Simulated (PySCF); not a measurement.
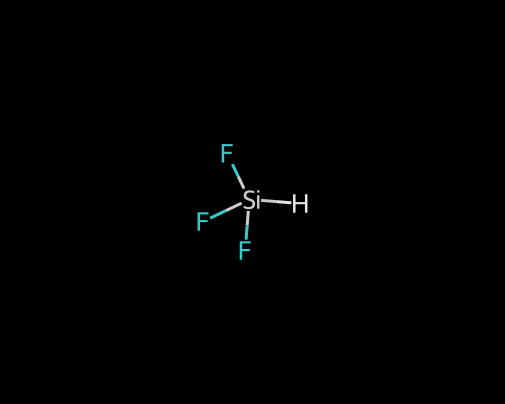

Structural formula above. Computed geometry: PBE0-D3(BJ)/def2-SVP optimisation. No frequency run is at hand to confirm it as a minimum.

Describe the 3D structure.

The molecule is F3HSi. As SMILES it reads `F[SiH](F)F`. Among its groups: Si–H bond. The point group is C3v. Coordination: 1 Si tetrahedral.

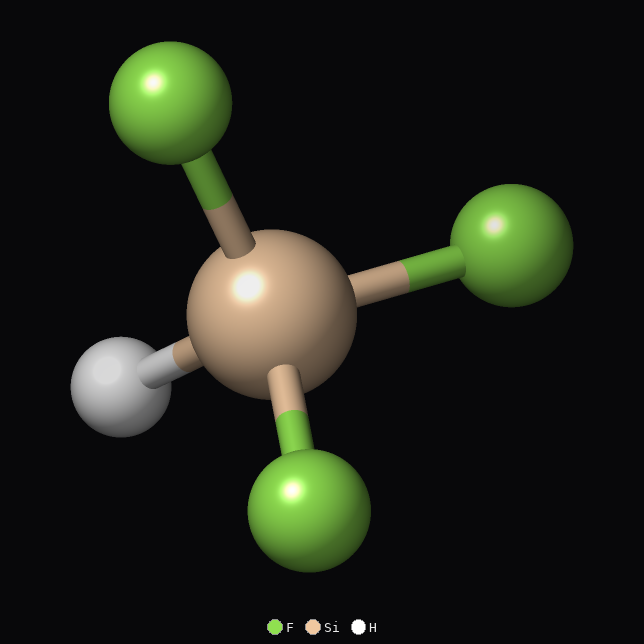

Time and hardware: the PBE0-D3(BJ)/def2-SVP geometry optimisation behind this (5 atoms in its input) took 3.3 s on one thread (processor not recorded).
